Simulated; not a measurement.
# A vibronic line shape, S = 15.1

A model of a colour centre with displaced harmonic modes; the modes are chosen for illustration and stand for no material. The left panel shows six vibrations and how strongly an electronic transition excites each, the right one the spectrum that follows, at 150 K and 400 K. The transition without any vibration lies at 1.889 eV (dashed).

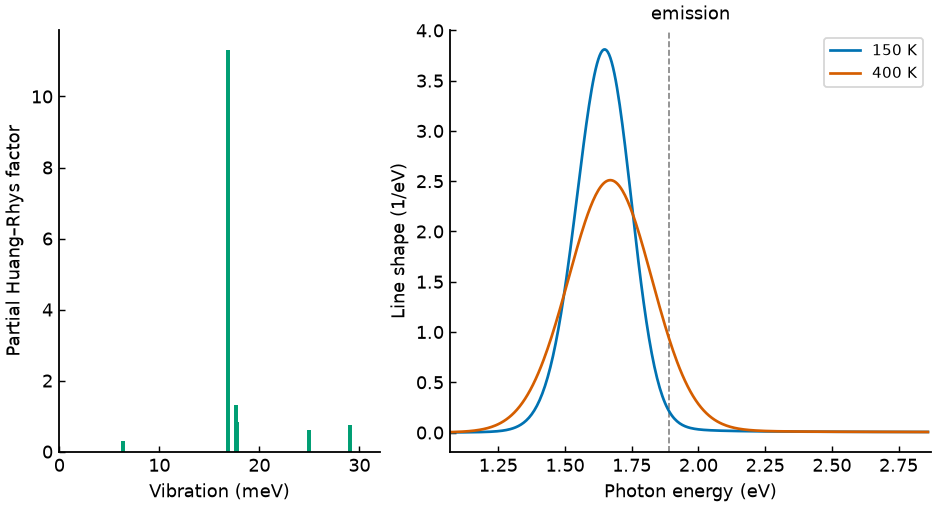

The Huang–Rhys factors add up to 15.12, the mean number of quanta that the transition leaves behind at low temperature. The mode at 16.9 meV carries the largest part of the relaxation energy, which is 0.27 eV in all. At absolute zero the zero-phonon line has a share exp(−15.12) = 2.7 × 10⁻⁷ of the line shape, before the factor of the photon energy that emission and absorption add, so the spectrum is all sideband. From 150 K to 400 K the emission's width at half height goes from 240 to 365 meV.

Unless a measurement is named, the values are calculated.

Cost of the run (sum-sidebands (post-processing)): 0.49 s of wall time on 1 thread of Arm Neoverse N1, shared host.
